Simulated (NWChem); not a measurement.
CH$_{5}$Si: energy and gradient calculation

CH$_{5}$Si, multiplicity 2, SMILES C[SiH2], computed with MP2/6-31G**, UHF (NWChem 7.3.0).

The geometry comes from this level: PBE0-D4/def2-TZVP.

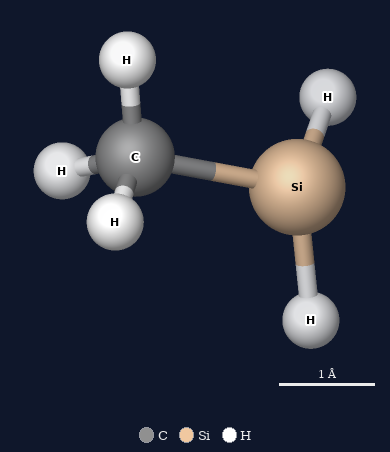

Fig. 1: The input geometry (ball-and-stick view, seen at a tilt). Bond lengths as drawn: C–H 1.09 Å, C–Si 1.87 Å and H–Si 1.49 Å.

**Input file**
```
start input
title "CH5Si gradient"
memory stack 880 mb heap 220 mb global 1100 mb
charge 0
geometry units angstroms noautosym nocenter noautoz
 C    -0.122600   -0.803200    0.095200
 Si    0.176200    1.034800    0.314000
 H    -0.204800   -1.054900   -0.966600
 H     0.699200   -1.383300    0.519500
 H    -1.047100   -1.107700    0.589500
 H    -0.951500    1.846400   -0.225700
 H     1.450600    1.468000   -0.326000
end
basis spherical bse
 C library 6-31G**
 Si library 6-31G**
 H library 6-31G**
end
scf
 nopen 1
 uhf
 thresh 1e-08
 maxiter 80
 noprint "final vectors analysis"
end
mp2
 freeze core 6
 tight
end
task mp2 gradient
```

Machine: 1 thread of AMD EPYC (Zen 5), 16 GiB of memory available, shared host.

Launched with:
```bash
nwchem input.nw > input.out
```

**What the program printed**
```
Northwest Computational Chemistry Package (NWChem) 7.3.0
             --------------------------------------------------------

           Job information
           ---------------

    nwchem branch   = 7.3.0
    use scalapack   = T
    input           = input.nw
    prefix          = input.
    data base       = ./input.db
    status          = startup
    nproc           =        1

           Memory information
           ------------------

    heap     =     28835840 doubles =      220.0 Mbytes
    stack    =    115343357 doubles =      880.0 Mbytes
    global   =    144179200 doubles =     1100.0 Mbytes (distinct from heap & stack)
    total    =    288358397 doubles =     2200.0 Mbytes
    verify   = yes
    hardfail = no

           Directory information
           ---------------------

  0 permanent = .
  0 scratch   = .

                                NWChem Input Module
                                -------------------

                                  CH5Si gradient
                                  --------------

 Scaling coordinates for geometry "geometry" by  1.889725989
 (inverse scale =  0.529177249)

                             Geometry "geometry" -> ""
                             -------------------------

 Output coordinates in angstroms (scale by  1.889725989 to convert to a.u.)

  No.       Tag          Charge          X              Y              Z
 ---- ---------------- ---------- -------------- -------------- --------------
    1 C                    6.0000    -0.12260000    -0.80320000     0.09520000
    2 Si                  14.0000     0.17620000     1.03480000     0.31400000
    3 H                    1.0000    -0.20480000    -1.05490000    -0.96660000
    4 H                    1.0000     0.69920000    -1.38330000     0.51950000
    5 H                    1.0000    -1.04710000    -1.10770000     0.58950000
    6 H                    1.0000    -0.95150000     1.84640000    -0.22570000
    7 H                    1.0000     1.45060000     1.46800000    -0.32600000

      Atomic Mass
      -----------

      C                 12.000000
      Si                27.976930
      H                  1.007825

 Effective nuclear repulsion energy (a.u.)      55.6830811507

            Nuclear Dipole moment (a.u.)
            ----------------------------
        X                 Y               Z
 ---------------- ---------------- ----------------
     3.1702043184    17.8323992912     8.6131820833

            XYZ format geometry
            -------------------
     7
 geometry
 C                    -0.12260000    -0.80320000     0.09520000
 Si                    0.17620000     1.03480000     0.31400000
 H                    -0.20480000    -1.05490000    -0.96660000
 H                     0.69920000    -1.38330000     0.51950000
 H                    -1.04710000    -1.10770000     0.58950000
 H                    -0.95150000     1.84640000    -0.22570000
 H                     1.45060000     1.46800000    -0.32600000

 ==============================================================================
                                internuclear distances
 ------------------------------------------------------------------------------
       center one      |      center two      | atomic units |  angstroms
 ------------------------------------------------------------------------------
    2 Si               |   1 C                |     3.54312  |     1.87494
    3 H                |   1 C                |     2.06796  |     1.09432
    4 H                |   1 C                |     2.06309  |     1.09174
    5 H                |   1 C                |     2.06297  |     1.09167
    6 H                |   2 Si               |     2.81669  |     1.49053
    7 H                |   2 Si               |     2.81649  |     1.49042
 ------------------------------------------------------------------------------
                         number of included internuclear distances:          6
 ==============================================================================

 ==============================================================================
                                 internuclear angles
 ------------------------------------------------------------------------------
        center 1       |       center 2       |       center 3       |  degrees
 ------------------------------------------------------------------------------
    2 Si               |   1 C                |   3 H                |   110.53
    2 Si               |   1 C                |   4 H                |   110.83
    2 Si               |   1 C                |   5 H                |   110.83
    3 H                |   1 C                |   4 H                |   108.15
    3 H                |   1 C                |   5 H                |   108.15
    4 H                |   1 C                |   5 H                |   108.26
    1 C                |   2 Si               |   6 H                |   111.77
    1 C                |   2 Si               |   7 H                |   111.78
    6 H                |   2 Si               |   7 H                |   109.46
 ------------------------------------------------------------------------------
                            number of included internuclear angles:          9
 ==============================================================================

                      Basis "ao basis" -> "" (spherical)
                      -----
  [basis functions not shown]

 Summary of "ao basis" -> "" (spherical)
 ------------------------------------------------------------------------------
       Tag                 Description            Shells   Functions and Types
 ---------------- ------------------------------  ------  ---------------------
 C                          6-31G**                  6       14   3s2p1d
 Si                         6-31G**                  8       18   4s3p1d
 H                          6-31G**                  3        5   2s1p

                                 NWChem SCF Module
                                 -----------------

                                  CH5Si gradient

  ao basis        = "ao basis"
  functions       =    57
  atoms           =     7
  alpha electrons =    13
  beta  electrons =    12
  charge          =   0.00
  wavefunction    = UHF
  input vectors   = atomic
  output vectors  = ./input.movecs
  use symmetry    = F
  symmetry adapt  = F

 Summary of "ao basis" -> "ao basis" (spherical)
 ------------------------------------------------------------------------------
       Tag                 Description            Shells   Functions and Types
 ---------------- ------------------------------  ------  ---------------------
 C                          6-31G**                  6       14   3s2p1d
 Si                         6-31G**                  8       18   4s3p1d
 H                          6-31G**                  3        5   2s1p

 Forming initial guess at       0.0s

      Superposition of Atomic Density Guess
      -------------------------------------

 Sum of atomic energies:        -328.96872433

      Non-variational initial energy
      ------------------------------

 Total energy =    -329.812025
 1-e energy   =    -563.635555
 2-e energy   =     178.140449
 HOMO         =      -0.128257
 LUMO         =       0.086279

 Starting SCF solution at       0.1s

 ----------------------------------------------
         Quadratically convergent UHF

 Convergence threshold     :          1.000E-08
 Maximum no. of iterations :           80
 Integral*density screening:          1.000E-10
 ----------------------------------------------

              iter       energy          gnorm     gmax       time
             ----- ------------------- --------- --------- --------
                 1     -329.6281014335  3.54D-01  9.76D-02      0.3
                 2     -329.6585568591  2.68D-02  9.30D-03      0.8
                 3     -329.6588558440  6.32D-04  2.34D-04      1.5
                 4     -329.6588560797  2.37D-07  5.97D-08      2.9
                 5     -329.6588560797  5.93D-10  1.29D-10      4.0

       Final UHF  results
       ------------------

         Total SCF energy =   -329.658856079674
      One electron energy =   -565.522263097093
      Two electron energy =    180.180325866702
 Nuclear repulsion energy =     55.683081150718

                       Sz =      0.5000
                 Sz(Sz+1) =      0.7500
                      S^2 =      0.7534

        Time for solution =      3.9s

          Final alpha eigenvalues
          -----------------------

              1
    1  -68.7590
    2  -11.2141
    3   -6.1227
    4   -4.2346
    5   -4.2250
    6   -4.2246
    7   -0.9515
    8   -0.6924
    9   -0.5656
   10   -0.5646
   11   -0.4705
   12   -0.4594
   13   -0.3161
   14    0.1527
   15    0.1904
   16    0.2357
   17    0.2757
   18    0.2886
   19    0.2894
   20    0.3599
   21    0.4079
   22    0.4091
   23    0.4960

          Final beta eigenvalues
          ----------------------

              1
    1  -68.7532
    2  -11.2138
    3   -6.1141
    4   -4.2210
    5   -4.2207
    6   -4.2127
    7   -0.9458
    8   -0.6493
    9   -0.5633
   10   -0.5536
   11   -0.4624
   12   -0.4518
   13    0.0619
   14    0.1728
   15    0.2176
   16    0.2498
   17    0.2912
   18    0.2972
   19    0.3013
   20    0.3760
   21    0.4243
   22    0.4645
   23    0.5123

 center of mass
 --------------
 x =   0.14290954 y =   0.80090834 z =   0.39941500

 moments of inertia (a.u.)
 ------------------
         150.293041180388         -20.095747683854          -1.327018028264
         -20.095747683854          28.722272075133         -10.296659152648
          -1.327018028264         -10.296659152648         160.599799007447

  Mulliken analysis of the total density
  --------------------------------------

    Atom       Charge   Shell Charges
 -----------   ------   -------------------------------------------------------
    1 C    6     6.62   2.00  0.63  2.04  0.68  1.24  0.03
    2 Si  14    13.46   2.00  2.00  5.98  0.92  1.72  0.30  0.42  0.14
    3 H    1     0.86   0.52  0.33  0.01
    4 H    1     0.86   0.52  0.33  0.01
    5 H    1     0.86   0.52  0.33  0.01
    6 H    1     1.16   0.49  0.66  0.01
    7 H    1     1.16   0.49  0.66  0.01

  Mulliken analysis of the alpha density
  --------------------------------------

    Atom       Charge   Shell Charges
 -----------   ------   -------------------------------------------------------
    1 C    6     3.30   1.00  0.31  1.02  0.34  0.61  0.02
    2 Si  14     7.25   1.00  1.00  2.99  0.50  1.10  0.22  0.36  0.07
    3 H    1     0.44   0.27  0.17  0.01
    4 H    1     0.43   0.26  0.16  0.01
    5 H    1     0.43   0.26  0.16  0.01
    6 H    1     0.58   0.25  0.32  0.00
    7 H    1     0.58   0.25  0.32  0.00

   Mulliken analysis of the beta density
   -------------------------------------

    Atom       Charge   Shell Charges
 -----------   ------   -------------------------------------------------------
    1 C    6     3.32   1.00  0.31  1.02  0.34  0.63  0.01
    2 Si  14     6.22   1.00  1.00  2.99  0.41  0.62  0.07  0.06  0.07
    3 H    1     0.42   0.25  0.16  0.01
    4 H    1     0.43   0.26  0.17  0.01
    5 H    1     0.43   0.26  0.17  0.01
    6 H    1     0.59   0.25  0.34  0.00
    7 H    1     0.59   0.25  0.34  0.00

   Mulliken analysis of the spin density
   -------------------------------------

    Atom       Charge   Shell Charges
 -----------   ------   -------------------------------------------------------
    1 C    6    -0.02   0.00  0.00  0.00 -0.00 -0.03  0.00
    2 Si  14     1.03   0.00  0.00  0.00  0.09  0.48  0.15  0.30 -0.00
    3 H    1     0.02   0.01  0.01  0.00
    4 H    1    -0.00   0.00 -0.00 -0.00
    5 H    1    -0.00   0.00 -0.00 -0.00
    6 H    1    -0.01   0.00 -0.01  0.00
    7 H    1    -0.01   0.00 -0.01  0.00

       Multipole analysis of the density wrt the origin
       ------------------------------------------------

     L   x y z        total         alpha         beta         nuclear
     -   - - -        -----         -----         ----         -------
     0   0 0 0     -0.000000    -13.000000    -12.000000     25.000000

     1   1 0 0     -0.044019     -1.811276     -1.402947      3.170204
     1   0 1 0     -0.287201    -10.143641     -7.975959     17.832399
     1   0 0 1      0.025498     -5.092037     -3.495648      8.613182

     2   2 0 0    -16.888706    -18.616331    -16.705028     18.432653
     2   1 1 0     -0.094536     -7.533130     -6.577200     14.015794
     2   1 0 1      0.008544     -1.098404     -0.286955      1.393903
     2   0 2 0    -17.477345    -63.318416    -56.575929    102.417000
     2   0 1 1      0.001885     -7.060458     -3.089997     10.152341
     2   0 0 2    -16.674798    -17.040265    -10.860690     11.226158

                   NWChem MP2 Semi-direct Energy/Gradient Module
                   ---------------------------------------------

                                  CH5Si gradient

  Basis functions       =     57
  Molecular orbitals    =     57
  Frozen core           =      6
  Frozen virtuals       =      0
  Active alpha occupied =      7
  Active beta occupied  =      6
  Active alpha virtual  =     44
  Active beta virtual   =     45
  Use MO symmetry       = F
  Use skeleton AO sym   = F

  AO/Fock/Back tols     =   1.0D-11  1.0D-11  1.0D-11

 GA uses MA = F    GA memory limited = T

 Available:
  local mem=  1.26D+08
 global mem=  1.44D+08
 local disk=  0.00D+00
   1 passes of   7:        5242880                      96269                   2378315.
   1 passes of   7: M    126153457           G      144161852           F     120910577.

 Semi-direct pass number   1 of   1  for UHF alpha       at        4.0s
 Done moints_semi at        4.5s
 Done maket at        4.5s
 Done pijab at        4.5s
 Done wijab at        4.5s
 Done lai at        4.5s
 Done nonsep at        5.7s
 Done multipass loop at        5.7s

 GA uses MA = F    GA memory limited = T

 Available:
  local mem=  1.26D+08
 global mem=  1.44D+08
 local disk=  0.00D+00
   1 passes of   6:        5242880                      98005                   2062744.
   1 passes of   6: M    126153457           G      144161852           F     120910577.

 Semi-direct pass number   1 of   1  for UHF beta        at        5.7s
 Done moints_semi at        6.1s
 Done maket at        6.2s
 Done pijab at        6.2s
 Done wijab at        6.2s
 Done lai at        6.2s
 Done nonsep at        7.4s
 Done multipass loop at        7.4s

          -------------------------------------------
          SCF energy                -329.658856079674
          Correlation energy          -0.230296024759
          Singlet pairs                0.000000000000
          Triplet pairs                0.000000000000
          Total MP2 energy          -329.889152104433
          -------------------------------------------

          ---------------------------------------------------
                    Spin Component Scaled (SCS) MP2
          Same spin pairs                     -0.042973148956
          Same spin scaling factor             0.333333333333
          Opposite spin pairs                 -0.187322875803
          Opposite spin scaling fact.          1.200000000000
          SCS-MP2 correlation energy          -0.239111833949
          Total SCS-MP2 energy              -329.897967913623
          ---------------------------------------------------

 Start laifock at        7.4s
 Done laifock at        7.5s
                                NWChem CPHF Module
                                ------------------

    scftype = UHF
     nalpha =   13
      nbeta =   12
  variables =     1112
  tolerance =   1.0D-06
  max. iter =  100

 SCF residual:    5.9252140849068604E-010

            ----- linear solve (tol: 1.0E-06 prod-acc: 1.4E-14) -----

               iter nbas    rnorm     rnorm-scal   ratio     time
               ---- ---- ----------- ----------- --------- -------
                  1    1  1.1204E-02  2.4497E-01    0.0000     7.9
                  2    2  2.8494E-03  6.2298E-02    0.2543     8.0
                  3    3  7.2171E-04  1.5779E-02    0.2533     8.2
                  4    4  2.1684E-04  4.7411E-03    0.3005     8.4
                  5    5  6.1244E-05  1.3390E-03    0.2824     8.6
                  6    6  1.7391E-05  3.8025E-04    0.2840     8.7
                  7    7  5.5190E-06  1.2067E-04    0.3173     8.9
                  8    8  2.0089E-06  4.3923E-05    0.3640     9.0
                  9    9  5.7536E-07  1.2580E-05    0.2864     9.2
                 10   10  1.4602E-07  3.1925E-06    0.2538     9.3
                 11   11  4.7113E-08  1.0301E-06    0.3227     9.5
                 12   12  1.5915E-08  3.4797E-07    0.3378     9.6

 CPHF converged to   3.5D-07 in   12 iters

 Start make_tot_dens at        9.6s
 Done make_tot_dens at        9.6s
                Dipole Moments (a.u.)
                --------------
         Nuclear       SCF       SCF+MP2
       ----------- ----------- -----------
 X       3.170204   -0.044019   -0.048592
 Y      17.832399   -0.287201   -0.307158
 Z       8.613182    0.025498   -0.008497

 MP2 alpha    natural orbital occupation numbers

              1
    1    1.0000
    2    1.0000
    3    1.0000
    4    1.0000
    5    1.0000
    6    1.0000
    7    0.9938
    8    0.9909
    9    0.9899
   10    0.9883
   11    0.9850
   12    0.9848
   13    0.9819
   14    0.0104
   15    0.0083
   16    0.0083
   17    0.0067
   18    0.0066
   19    0.0065
   20    0.0041
   21    0.0041
   22    0.0039
   23    0.0029
   24    0.0028
   25    0.0027
   26    0.0026
   27    0.0022
   28    0.0016
   29    0.0015
   30    0.0014
   31    0.0011
   32    0.0009
   33    0.0008
   34    0.0005
   35    0.0005
   36    0.0005
   37    0.0004
   38    0.0004
   39    0.0004
   40    0.0004
   41    0.0003
   42    0.0003
   43    0.0003
   44    0.0002
   45    0.0002
   46    0.0002
   47    0.0002
   48    0.0002
   49    0.0002
   50    0.0001
   51    0.0001
   52    0.0001
   53    0.0001
   54    0.0001
   55    0.0001
   56    0.0001
   57    0.0001

 MP2 beta     natural orbital occupation numbers

              1
    1    1.0000
    2    1.0000
    3    1.0000
    4    1.0000
    5    1.0000
    6    1.0000
    7    0.9915
    8    0.9891
    9    0.9884
   10    0.9848
   11    0.9847
   12    0.9817
   13    0.0100
   14    0.0083
   15    0.0083
   16    0.0066
   17    0.0061
   18    0.0055
   19    0.0049
   20    0.0041
   21    0.0035
   22    0.0028
   23    0.0027
   24    0.0022
   25    0.0019
   26    0.0019
   27    0.0013
   28    0.0012
   29    0.0011
   30    0.0008
   31    0.0007
   32    0.0005
   33    0.0005
   34    0.0005
   35    0.0004
   36    0.0004
   37    0.0004
   38    0.0004
   39    0.0003
   40    0.0003
   41    0.0003
   42    0.0002
   43    0.0002
   44    0.0002
   45    0.0002
   46    0.0002
   47    0.0002
   48    0.0001
   49    0.0001
   50    0.0001
   51    0.0001
   52    0.0001
   53    0.0001
   54    0.0001
   55    0.0000
   56    0.0000
   57    0.0000

  MP2 natural orbitals output to ./input.mp2nos

                         mp2 ENERGY GRADIENTS

    atom               coordinates                        gradient
                 x          y          z           x          y          z
   1 C      -0.231680  -1.517828   0.179902    0.000842   0.005292   0.001460
   2 Si      0.332970   1.955488   0.593374   -0.001165  -0.008337   0.002548
   3 H      -0.387016  -1.993472  -1.826609   -0.000081   0.000112  -0.002687
   4 H       1.321296  -2.614058   0.981713    0.001952  -0.000787   0.000948
   5 H      -1.978732  -2.093249   1.113993   -0.001983  -0.000149   0.001089
   6 H      -1.798074   3.489190  -0.426511   -0.003407   0.002511  -0.001533
   7 H       2.741237   2.774118  -0.616051    0.003841   0.001359  -0.001825

                 ----------------------------------------
                 |  Time  |  1-e(secs)   |  2-e(secs)   |
                 ----------------------------------------
                 |  CPU   |       0.00   |       0.77   |
                 ----------------------------------------
                 |  WALL  |       0.00   |       0.77   |
                 ----------------------------------------
 -----------------------
 Task  times  cpu:       10.6s     wall:       10.6s
 Total times  cpu:       10.6s     wall:       10.6s
```

**Summary**

```csv
quantity,value
outcome,converged
total energy,−329.889152 hartree
SCF energy,−329.658856 hartree
correlation energy,−0.230296 hartree
basis functions,57
largest force,0.452 eV/Å
⟨S²⟩,0.753
wall time,11 s
peak memory,0.13 GiB
```
